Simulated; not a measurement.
**BNH$_{3}$F$_{3}$: molecular dynamics (part 1 of 5)**

- system: BNH$_{3}$F$_{3}$
- method: RKS PBE/def2-SVP

It belongs to a series of runs on one base structure; here: dynamics from the highest image of the converged band. Figures and captions count atoms from 1; the log counts them from 0 in places.

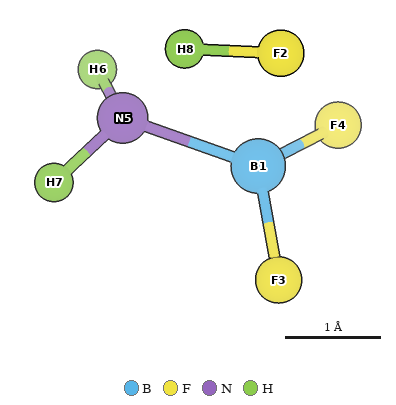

Fig. 1: The input geometry (ball-and-stick view, seen at a tilt; atoms are numbered from 1 in the order of the input). Bond lengths as drawn: B–F 1.34 Å, B–N 1.52 Å, F–H 1.08 Å and H–N 1.02 Å.

**The input**
```yaml
crystal:
  periodic: [false, false, false]
  atoms:
    - { symbol: B, position_ang: [0.076535, -0.419418, -0.022778] }
    - { symbol: F, position_ang: [-0.315704, 0.276651, 1.619899] }
    - { symbol: F, position_ang: [1.255168, 0.143438, -0.340831] }
    - { symbol: F, position_ang: [-1.007064, -0.133598, -0.764635] }
    - { symbol: "N", position_ang: [0.110548, -1.762594, 0.677253] }
    - { symbol: H, position_ang: [-0.623438, -2.424821, 0.406679] }
    - { symbol: H, position_ang: [1.023981, -2.226319, 0.709875] }
    - { symbol: H, position_ang: [-0.196426, -0.792837, 1.682539] }
basis:
  gaussian: { orbitals: def2-SVP }
hamiltonian:
  xc: pbe
md:
  timestep: 0.5
  n_steps: 200
  ensemble: nve
  temperature: 300.0
  initial_velocities: maxwell_boltzmann
  seed: 11382
```

Hardware: 2 threads of Arm Neoverse V1, 24 GiB of memory available, shared host.

Launch command:
```bash
dft run input.yaml --threads 2 --pin off --max-ram 3072MiB --backend cpu --events-out ev --progress --plain --runs-dir out
```

**Log**
```
Engine: dft, aarch64-unknown-linux-gnu
Functional definition: PBE
  parameter kappa = 0.804
  parameter beta = 0.06672455060314922
  exchange = pbe_x(kappa = kappa, mu = beta*pi^2/3)
  correlation = pbe_c(beta = beta)
944 factors; their error is unknown
mean field evaluation 1: about -10344.5686 eV, gradient 6.4e1 eV
mean field evaluation 2: about -10333.3343 eV, gradient 9.7e1 eV
mean field evaluation 4: about -10351.6301 eV, gradient 5.8e0 eV
mean field evaluation 8: about -10351.6287 eV, gradient 7.8e-2 eV
mean field -10351.62874411 eV, -380.4153397599 hartree, gradient 6.0e-5 eV, S^2 0.000000; 0 other end points of the search recorded, 0 dependent functions left out
the calculation of the forces begins
reference -10351.62877237 eV, -380.4153407985 hartree; 21, 21 occupied and 64, 64 virtual orbitals, 944 factors
md step     0: t =     0.00 fs  T =   300.0 K  F+E_penalty+E_count = -10351.62874411 eV  E_kin = 0.232668 eV  conserved = -10351.39607611 eV  (24 SCF iters)
these checks for a lower state are left out or cut short: starts, cluster_reference, orbital_swaps, neighbouring_geometries, increment
944 factors; their error is unknown
mean field evaluation 16: about -10351.6704 eV, gradient 1.0e0 eV
mean field -10351.62201155 eV, -380.4150923430 hartree, gradient 9.4e-6 eV, S^2 0.000000; 0 other end points of the search recorded, 0 dependent functions left out
the calculation of the forces begins
reference -10351.62203986 eV, -380.4150933835 hartree; 21, 21 occupied and 64, 64 virtual orbitals, 944 factors
md step     1: t =     0.50 fs  T =   291.6 K  F+E_penalty+E_count = -10351.62201155 eV  E_kin = 0.226159 eV  conserved = -10351.39585242 eV  (30 SCF iters)
[... from here on the SCF iterations and repeated set-up lines of each step are left out, up to the last step ...]
md step     2: t =     1.00 fs  T =   270.2 K  F+E_penalty+E_count = -10351.60503638 eV  E_kin = 0.209569 eV  conserved = -10351.39546782 eV  (30 SCF iters)
md step     3: t =     1.50 fs  T =   243.1 K  F+E_penalty+E_count = -10351.58360497 eV  E_kin = 0.188525 eV  conserved = -10351.39507947 eV  (30 SCF iters)
md step     4: t =     2.00 fs  T =   217.8 K  F+E_penalty+E_count = -10351.56374140 eV  E_kin = 0.168945 eV  conserved = -10351.39479592 eV  (29 SCF iters)
md step     5: t =     2.50 fs  T =   200.2 K  F+E_penalty+E_count = -10351.54992655 eV  E_kin = 0.155255 eV  conserved = -10351.39467198 eV  (30 SCF iters)
md step     6: t =     3.00 fs  T =   192.7 K  F+E_penalty+E_count = -10351.54415094 eV  E_kin = 0.149430 eV  conserved = -10351.39472077 eV  (30 SCF iters)
md step     7: t =     3.50 fs  T =   194.4 K  F+E_penalty+E_count = -10351.54566249 eV  E_kin = 0.150738 eV  conserved = -10351.39492426 eV  (29 SCF iters)
md step     8: t =     4.00 fs  T =   201.2 K  F+E_penalty+E_count = -10351.55126485 eV  E_kin = 0.156032 eV  conserved = -10351.39523335 eV  (29 SCF iters)
md step     9: t =     4.50 fs  T =   207.1 K  F+E_penalty+E_count = -10351.55615678 eV  E_kin = 0.160597 eV  conserved = -10351.39556019 eV  (29 SCF iters)
md step    10: t =     5.00 fs  T =   205.8 K  F+E_penalty+E_count = -10351.55539844 eV  E_kin = 0.159624 eV  conserved = -10351.39577475 eV  (30 SCF iters)
md step    11: t =     5.50 fs  T =   193.7 K  F+E_penalty+E_count = -10351.54596570 eV  E_kin = 0.150227 eV  conserved = -10351.39573860 eV  (29 SCF iters)
md step    12: t =     6.00 fs  T =   172.0 K  F+E_penalty+E_count = -10351.52880908 eV  E_kin = 0.133417 eV  conserved = -10351.39539163 eV  (29 SCF iters)
md step    13: t =     6.50 fs  T =   147.9 K  F+E_penalty+E_count = -10351.50958382 eV  E_kin = 0.114727 eV  conserved = -10351.39485639 eV  (28 SCF iters)
md step    14: t =     7.00 fs  T =   131.7 K  F+E_penalty+E_count = -10351.49661404 eV  E_kin = 0.102178 eV  conserved = -10351.39443610 eV  (30 SCF iters)
md step    15: t =     7.50 fs  T =   131.4 K  F+E_penalty+E_count = -10351.49629309 eV  E_kin = 0.101871 eV  conserved = -10351.39442247 eV  (30 SCF iters)
md step    16: t =     8.00 fs  T =   146.9 K  F+E_penalty+E_count = -10351.50880788 eV  E_kin = 0.113964 eV  conserved = -10351.39484425 eV  (25 SCF iters)
md step    17: t =     8.50 fs  T =   170.6 K  F+E_penalty+E_count = -10351.52773612 eV  E_kin = 0.132301 eV  conserved = -10351.39543464 eV  (29 SCF iters)
md step    18: t =     9.00 fs  T =   191.0 K  F+E_penalty+E_count = -10351.54396451 eV  E_kin = 0.148106 eV  conserved = -10351.39585892 eV  (29 SCF iters)
md step    19: t =     9.50 fs  T =   199.6 K  F+E_penalty+E_count = -10351.55071570 eV  E_kin = 0.154768 eV  conserved = -10351.39594750 eV  (28 SCF iters)
md step    20: t =    10.00 fs  T =   194.1 K  F+E_penalty+E_count = -10351.54626701 eV  E_kin = 0.150528 eV  conserved = -10351.39573901 eV  (29 SCF iters)
md step    21: t =    10.50 fs  T =   178.2 K  F+E_penalty+E_count = -10351.53355417 eV  E_kin = 0.138172 eV  conserved = -10351.39538226 eV  (29 SCF iters)
md step    22: t =    11.00 fs  T =   158.5 K  F+E_penalty+E_count = -10351.51798614 eV  E_kin = 0.122958 eV  conserved = -10351.39502836 eV  (29 SCF iters)
md step    23: t =    11.50 fs  T =   142.2 K  F+E_penalty+E_count = -10351.50508277 eV  E_kin = 0.110304 eV  conserved = -10351.39477885 eV  (29 SCF iters)
md step    24: t =    12.00 fs  T =   134.2 K  F+E_penalty+E_count = -10351.49879911 eV  E_kin = 0.104116 eV  conserved = -10351.39468302 eV  (29 SCF iters)
md step    25: t =    12.50 fs  T =   136.6 K  F+E_penalty+E_count = -10351.50067058 eV  E_kin = 0.105918 eV  conserved = -10351.39475231 eV  (30 SCF iters)
md step    26: t =    13.00 fs  T =   147.8 K  F+E_penalty+E_count = -10351.50959891 eV  E_kin = 0.114627 eV  conserved = -10351.39497148 eV  (29 SCF iters)
md step    27: t =    13.50 fs  T =   163.5 K  F+E_penalty+E_count = -10351.52212596 eV  E_kin = 0.126831 eV  conserved = -10351.39529526 eV  (30 SCF iters)
md step    28: t =    14.00 fs  T =   177.4 K  F+E_penalty+E_count = -10351.53323257 eV  E_kin = 0.137598 eV  conserved = -10351.39563501 eV  (29 SCF iters)
md step    29: t =    14.50 fs  T =   183.0 K  F+E_penalty+E_count = -10351.53781832 eV  E_kin = 0.141963 eV  conserved = -10351.39585555 eV  (29 SCF iters)
md step    30: t =    15.00 fs  T =   176.7 K  F+E_penalty+E_count = -10351.53282919 eV  E_kin = 0.137015 eV  conserved = -10351.39581387 eV  (29 SCF iters)
md step    31: t =    15.50 fs  T =   159.8 K  F+E_penalty+E_count = -10351.51936103 eV  E_kin = 0.123904 eV  conserved = -10351.39545679 eV  (30 SCF iters)
md step    32: t =    16.00 fs  T =   139.7 K  F+E_penalty+E_count = -10351.50326540 eV  E_kin = 0.108341 eV  conserved = -10351.39492476 eV  (30 SCF iters)
md step    33: t =    16.50 fs  T =   126.8 K  F+E_penalty+E_count = -10351.49283940 eV  E_kin = 0.098308 eV  conserved = -10351.39453153 eV  (29 SCF iters)
md step    34: t =    17.00 fs  T =   128.3 K  F+E_penalty+E_count = -10351.49408866 eV  E_kin = 0.099541 eV  conserved = -10351.39454755 eV  (28 SCF iters)
md step    35: t =    17.50 fs  T =   144.2 K  F+E_penalty+E_count = -10351.50676693 eV  E_kin = 0.111808 eV  conserved = -10351.39495918 eV  (29 SCF iters)
md step    36: t =    18.00 fs  T =   166.5 K  F+E_penalty+E_count = -10351.52458777 eV  E_kin = 0.129111 eV  conserved = -10351.39547718 eV  (30 SCF iters)
md step    37: t =    18.50 fs  T =   185.3 K  F+E_penalty+E_count = -10351.53947748 eV  E_kin = 0.143689 eV  conserved = -10351.39578882 eV  (29 SCF iters)
md step    38: t =    19.00 fs  T =   194.1 K  F+E_penalty+E_count = -10351.54629589 eV  E_kin = 0.150522 eV  conserved = -10351.39577421 eV  (30 SCF iters)
md step    39: t =    19.50 fs  T =   192.5 K  F+E_penalty+E_count = -10351.54482476 eV  E_kin = 0.149309 eV  conserved = -10351.39551626 eV  (29 SCF iters)
md step    40: t =    20.00 fs  T =   185.0 K  F+E_penalty+E_count = -10351.53869902 eV  E_kin = 0.143517 eV  conserved = -10351.39518166 eV  (29 SCF iters)
md step    41: t =    20.50 fs  T =   178.0 K  F+E_penalty+E_count = -10351.53293510 eV  E_kin = 0.138024 eV  conserved = -10351.39491097 eV  (29 SCF iters)
md step    42: t =    21.00 fs  T =   176.6 K  F+E_penalty+E_count = -10351.53172080 eV  E_kin = 0.136944 eV  conserved = -10351.39477686 eV  (29 SCF iters)
md step    43: t =    21.50 fs  T =   183.6 K  F+E_penalty+E_count = -10351.53718791 eV  E_kin = 0.142394 eV  conserved = -10351.39479439 eV  (29 SCF iters)
md step    44: t =    22.00 fs  T =   198.8 K  F+E_penalty+E_count = -10351.54909202 eV  E_kin = 0.154145 eV  conserved = -10351.39494656 eV  (29 SCF iters)
md step    45: t =    22.50 fs  T =   219.0 K  F+E_penalty+E_count = -10351.56504717 eV  E_kin = 0.169847 eV  conserved = -10351.39520043 eV  (30 SCF iters)
md step    46: t =    23.00 fs  T =   239.3 K  F+E_penalty+E_count = -10351.58108074 eV  E_kin = 0.185577 eV  conserved = -10351.39550399 eV  (29 SCF iters)
md step    47: t =    23.50 fs  T =   253.7 K  F+E_penalty+E_count = -10351.59252778 eV  E_kin = 0.196754 eV  conserved = -10351.39577400 eV  (29 SCF iters)
md step    48: t =    24.00 fs  T =   257.2 K  F+E_penalty+E_count = -10351.59540300 eV  E_kin = 0.199507 eV  conserved = -10351.39589560 eV  (30 SCF iters)
md step    49: t =    24.50 fs  T =   248.1 K  F+E_penalty+E_count = -10351.58818650 eV  E_kin = 0.192425 eV  conserved = -10351.39576190 eV  (28 SCF iters)
md step    50: t =    25.00 fs  T =   229.5 K  F+E_penalty+E_count = -10351.57336909 eV  E_kin = 0.178010 eV  conserved = -10351.39535862 eV  (29 SCF iters)
md step    51: t =    25.50 fs  T =   209.7 K  F+E_penalty+E_count = -10351.55747543 eV  E_kin = 0.162630 eV  conserved = -10351.39484562 eV  (29 SCF iters)
md step    52: t =    26.00 fs  T =   198.5 K  F+E_penalty+E_count = -10351.54849181 eV  E_kin = 0.153975 eV  conserved = -10351.39451683 eV  (29 SCF iters)
md step    53: t =    26.50 fs  T =   202.2 K  F+E_penalty+E_count = -10351.55144018 eV  E_kin = 0.156843 eV  conserved = -10351.39459683 eV  (29 SCF iters)
md step    54: t =    27.00 fs  T =   219.3 K  F+E_penalty+E_count = -10351.56509743 eV  E_kin = 0.170059 eV  conserved = -10351.39503840 eV  (28 SCF iters)
md step    55: t =    27.50 fs  T =   241.3 K  F+E_penalty+E_count = -10351.58270666 eV  E_kin = 0.187154 eV  conserved = -10351.39555310 eV  (28 SCF iters)
md step    56: t =    28.00 fs  T =   258.4 K  F+E_penalty+E_count = -10351.59623582 eV  E_kin = 0.200387 eV  conserved = -10351.39584863 eV  (29 SCF iters)
md step    57: t =    28.50 fs  T =   264.3 K  F+E_penalty+E_count = -10351.60080600 eV  E_kin = 0.204986 eV  conserved = -10351.39582007 eV  (29 SCF iters)
md step    58: t =    29.00 fs  T =   259.0 K  F+E_penalty+E_count = -10351.59644224 eV  E_kin = 0.200890 eV  conserved = -10351.39555224 eV  (29 SCF iters)
md step    59: t =    29.50 fs  T =   247.3 K  F+E_penalty+E_count = -10351.58696388 eV  E_kin = 0.191760 eV  conserved = -10351.39520392 eV  (29 SCF iters)
md step    60: t =    30.00 fs  T =   235.6 K  F+E_penalty+E_count = -10351.57762391 eV  E_kin = 0.182718 eV  conserved = -10351.39490613 eV  (29 SCF iters)
md step    61: t =    30.50 fs  T =   229.9 K  F+E_penalty+E_count = -10351.57304498 eV  E_kin = 0.178318 eV  conserved = -10351.39472657 eV  (29 SCF iters)
md step    62: t =    31.00 fs  T =   233.9 K  F+E_penalty+E_count = -10351.57606325 eV  E_kin = 0.181378 eV  conserved = -10351.39468568 eV  (29 SCF iters)
md step    63: t =    31.50 fs  T =   248.3 K  F+E_penalty+E_count = -10351.58732496 eV  E_kin = 0.192543 eV  conserved = -10351.39478213 eV  (29 SCF iters)
md step    64: t =    32.00 fs  T =   271.1 K  F+E_penalty+E_count = -10351.60528403 eV  E_kin = 0.210281 eV  conserved = -10351.39500311 eV  (29 SCF iters)
md step    65: t =    32.50 fs  T =   298.0 K  F+E_penalty+E_count = -10351.62644867 eV  E_kin = 0.231135 eV  conserved = -10351.39531411 eV  (29 SCF iters)
md step    66: t =    33.00 fs  T =   322.8 K  F+E_penalty+E_count = -10351.64601316 eV  E_kin = 0.250374 eV  conserved = -10351.39563892 eV  (29 SCF iters)
md step    67: t =    33.50 fs  T =   339.5 K  F+E_penalty+E_count = -10351.65912458 eV  E_kin = 0.263268 eV  conserved = -10351.39585643 eV  (28 SCF iters)
md step    68: t =    34.00 fs  T =   344.2 K  F+E_penalty+E_count = -10351.66277926 eV  E_kin = 0.266942 eV  conserved = -10351.39583775 eV  (28 SCF iters)
md step    69: t =    34.50 fs  T =   338.0 K  F+E_penalty+E_count = -10351.65770841 eV  E_kin = 0.262172 eV  conserved = -10351.39553640 eV  (28 SCF iters)
md step    70: t =    35.00 fs  T =   327.3 K  F+E_penalty+E_count = -10351.64890659 eV  E_kin = 0.253830 eV  conserved = -10351.39507683 eV  (29 SCF iters)
md step    71: t =    35.50 fs  T =   320.9 K  F+E_penalty+E_count = -10351.64359987 eV  E_kin = 0.248871 eV  conserved = -10351.39472859 eV  (28 SCF iters)
md step    72: t =    36.00 fs  T =   325.5 K  F+E_penalty+E_count = -10351.64716946 eV  E_kin = 0.252447 eV  conserved = -10351.39472216 eV  (29 SCF iters)
md step    73: t =    36.50 fs  T =   341.3 K  F+E_penalty+E_count = -10351.65976445 eV  E_kin = 0.264713 eV  conserved = -10351.39505183 eV  (28 SCF iters)
md step    74: t =    37.00 fs  T =   362.2 K  F+E_penalty+E_count = -10351.67638520 eV  E_kin = 0.280901 eV  conserved = -10351.39548447 eV  (28 SCF iters)
md step    75: t =    37.50 fs  T =   379.8 K  F+E_penalty+E_count = -10351.69030785 eV  E_kin = 0.294544 eV  conserved = -10351.39576365 eV  (28 SCF iters)
md step    76: t =    38.00 fs  T =   388.3 K  F+E_penalty+E_count = -10351.69695726 eV  E_kin = 0.301172 eV  conserved = -10351.39578574 eV  (29 SCF iters)
md step    77: t =    38.50 fs  T =   386.8 K  F+E_penalty+E_count = -10351.69561768 eV  E_kin = 0.300007 eV  conserved = -10351.39561068 eV  (28 SCF iters)
md step    78: t =    39.00 fs  T =   378.2 K  F+E_penalty+E_count = -10351.68869151 eV  E_kin = 0.293330 eV  conserved = -10351.39536190 eV  (29 SCF iters)
md step    79: t =    39.50 fs  T =   367.2 K  F+E_penalty+E_count = -10351.67988914 eV  E_kin = 0.284753 eV  conserved = -10351.39513568 eV  (29 SCF iters)
md step    80: t =    40.00 fs  T =   358.1 K  F+E_penalty+E_count = -10351.67271341 eV  E_kin = 0.277738 eV  conserved = -10351.39497565 eV  (29 SCF iters)
md step    81: t =    40.50 fs  T =   354.3 K  F+E_penalty+E_count = -10351.66969001 eV  E_kin = 0.274794 eV  conserved = -10351.39489572 eV  (29 SCF iters)
md step    82: t =    41.00 fs  T =   357.4 K  F+E_penalty+E_count = -10351.67207316 eV  E_kin = 0.277167 eV  conserved = -10351.39490626 eV  (29 SCF iters)
md step    83: t =    41.50 fs  T =   367.0 K  F+E_penalty+E_count = -10351.67966387 eV  E_kin = 0.284646 eV  conserved = -10351.39501755 eV  (29 SCF iters)
md step    84: t =    42.00 fs  T =   381.0 K  F+E_penalty+E_count = -10351.69069153 eV  E_kin = 0.295471 eV  conserved = -10351.39522058 eV  (29 SCF iters)
md step    85: t =    42.50 fs  T =   395.3 K  F+E_penalty+E_count = -10351.70202612 eV  E_kin = 0.306562 eV  conserved = -10351.39546373 eV  (29 SCF iters)
md step    86: t =    43.00 fs  T =   405.4 K  F+E_penalty+E_count = -10351.71004000 eV  E_kin = 0.314391 eV  conserved = -10351.39564869 eV  (28 SCF iters)
md step    87: t =    43.50 fs  T =   408.0 K  F+E_penalty+E_count = -10351.71213209 eV  E_kin = 0.316465 eV  conserved = -10351.39566703 eV  (28 SCF iters)
md step    88: t =    44.00 fs  T =   403.4 K  F+E_penalty+E_count = -10351.70831998 eV  E_kin = 0.312844 eV  conserved = -10351.39547633 eV  (28 SCF iters)
md step    89: t =    44.50 fs  T =   395.3 K  F+E_penalty+E_count = -10351.70175937 eV  E_kin = 0.306592 eV  conserved = -10351.39516778 eV  (28 SCF iters)
md step    90: t =    45.00 fs  T =   389.8 K  F+E_penalty+E_count = -10351.69727866 eV  E_kin = 0.302342 eV  conserved = -10351.39493696 eV  (28 SCF iters)
md step    91: t =    45.50 fs  T =   391.3 K  F+E_penalty+E_count = -10351.69844525 eV  E_kin = 0.303505 eV  conserved = -10351.39494002 eV  (28 SCF iters)
md step    92: t =    46.00 fs  T =   399.8 K  F+E_penalty+E_count = -10351.70526594 eV  E_kin = 0.310105 eV  conserved = -10351.39516088 eV  (27 SCF iters)
md step    93: t =    46.50 fs  T =   411.3 K  F+E_penalty+E_count = -10351.71440120 eV  E_kin = 0.318966 eV  conserved = -10351.39543570 eV  (28 SCF iters)
md step    94: t =    47.00 fs  T =   420.3 K  F+E_penalty+E_count = -10351.72155844 eV  E_kin = 0.325957 eV  conserved = -10351.39560189 eV  (27 SCF iters)
md step    95: t =    47.50 fs  T =   423.4 K  F+E_penalty+E_count = -10351.72395392 eV  E_kin = 0.328346 eV  conserved = -10351.39560835 eV  (28 SCF iters)
md step    96: t =    48.00 fs  T =   420.0 K  F+E_penalty+E_count = -10351.72120308 eV  E_kin = 0.325699 eV  conserved = -10351.39550434 eV  (28 SCF iters)
md step    97: t =    48.50 fs  T =   411.8 K  F+E_penalty+E_count = -10351.71470645 eV  E_kin = 0.319345 eV  conserved = -10351.39536141 eV  (28 SCF iters)
md step    98: t =    49.00 fs  T =   401.5 K  F+E_penalty+E_count = -10351.70660990 eV  E_kin = 0.311390 eV  conserved = -10351.39522034 eV  (28 SCF iters)
md step    99: t =    49.50 fs  T =   392.0 K  F+E_penalty+E_count = -10351.69913718 eV  E_kin = 0.304043 eV  conserved = -10351.39509431 eV  (28 SCF iters)
md step   100: t =    50.00 fs  T =   385.9 K  F+E_penalty+E_count = -10351.69429996 eV  E_kin = 0.299300 eV  conserved = -10351.39500010 eV  (28 SCF iters)
md step   101: t =    50.50 fs  T =   385.0 K  F+E_penalty+E_count = -10351.69358465 eV  E_kin = 0.298613 eV  conserved = -10351.39497135 eV  (28 SCF iters)
md step   102: t =    51.00 fs  T =   389.9 K  F+E_penalty+E_count = -10351.69743037 eV  E_kin = 0.302387 eV  conserved = -10351.39504292 eV  (28 SCF iters)
md step   103: t =    51.50 fs  T =   399.1 K  F+E_penalty+E_count = -10351.70473541 eV  E_kin = 0.309518 eV  conserved = -10351.39521726 eV  (27 SCF iters)
md step   104: t =    52.00 fs  T =   409.3 K  F+E_penalty+E_count = -10351.71287156 eV  E_kin = 0.317431 eV  conserved = -10351.39544099 eV  (27 SCF iters)
md step   105: t =    52.50 fs  T =   416.4 K  F+E_penalty+E_count = -10351.71855480 eV  E_kin = 0.322947 eV  conserved = -10351.39560778 eV  (27 SCF iters)
md step   106: t =    53.00 fs  T =   417.6 K  F+E_penalty+E_count = -10351.71946562 eV  E_kin = 0.323857 eV  conserved = -10351.39560900 eV  (27 SCF iters)
md step   107: t =    53.50 fs  T =   413.1 K  F+E_penalty+E_count = -10351.71582355 eV  E_kin = 0.320405 eV  conserved = -10351.39541810 eV  (28 SCF iters)
md step   108: t =    54.00 fs  T =   406.8 K  F+E_penalty+E_count = -10351.71067185 eV  E_kin = 0.315524 eV  conserved = -10351.39514747 eV  (27 SCF iters)
md step   109: t =    54.50 fs  T =   403.8 K  F+E_penalty+E_count = -10351.70813232 eV  E_kin = 0.313141 eV  conserved = -10351.39499094 eV  (27 SCF iters)
md step   110: t =    55.00 fs  T =   406.8 K  F+E_penalty+E_count = -10351.71053316 eV  E_kin = 0.315465 eV  conserved = -10351.39506788 eV  (27 SCF iters)
md step   111: t =    55.50 fs  T =   414.4 K  F+E_penalty+E_count = -10351.71667109 eV  E_kin = 0.321355 eV  conserved = -10351.39531632 eV  (28 SCF iters)
md step   112: t =    56.00 fs  T =   421.8 K  F+E_penalty+E_count = -10351.72271464 eV  E_kin = 0.327158 eV  conserved = -10351.39555621 eV  (27 SCF iters)
md step   113: t =    56.50 fs  T =   424.5 K  F+E_penalty+E_count = -10351.72485047 eV  E_kin = 0.329200 eV  conserved = -10351.39565037 eV  (27 SCF iters)
```

Time and hardware: the PBE/def2-SVP dynamics run behind this (8 atoms in its input) took 3.6 min of wall time on 2 threads of Arm Neoverse V1. The machine was shared, so the time is rough. The program was a development build.
